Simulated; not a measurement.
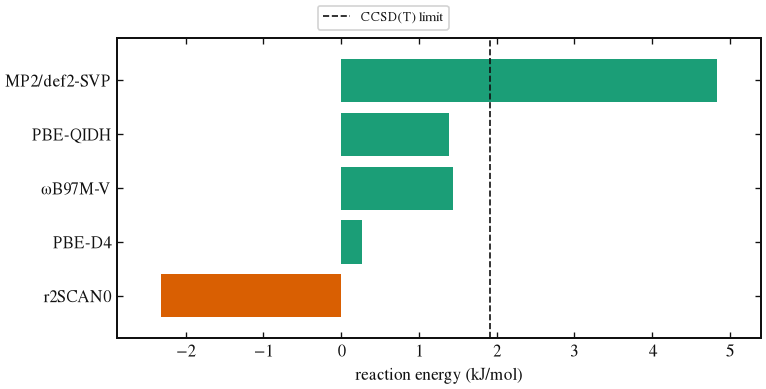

Electronic reaction energy of CH₄Cl₂SSi (S[SiH](Cl)CCl) + AlNH₄ ([NH2][AlH2]) → SiH₃SCl (S[SiH2]Cl) + CH₅AlClN ([NH2][AlH][CH2]Cl) (SMILES in brackets) at several levels (functionals in def2-TZVPP unless a basis is named), isolated molecules at PBE0-D4 triple-zeta geometries, minima by their frequencies, no zero-point or thermal terms. The line is frozen-core CCSD(T) at the basis limit (MP2 extrapolated from triple and quadruple zeta, plus CCSD(T) less MP2 in a smaller set). PBE-QIDH holds a correlation term that converges slowly with the basis, so part of the distance to the limit is basis error. No dispersion term is added to PBE-QIDH and r2SCAN0. The distance of MP2/def2-SVP to the limit includes basis error.

### What do zero-point energy and temperature add?

Zero-point change 2.4 kJ/mol; at 298.15 K and 1 bar the CCSD(T) limit plus thermal terms gives an enthalpy of reaction of 4.0 and a free energy of −1.1 kJ/mol (harmonic PBE0-D4 modes, ideal gas).

### What range do the values span, the line included?

From −2.3 kJ/mol (r2SCAN0) to 4.8 kJ/mol (MP2/def2-SVP).

Caveats: one conformer of each flexible molecule.
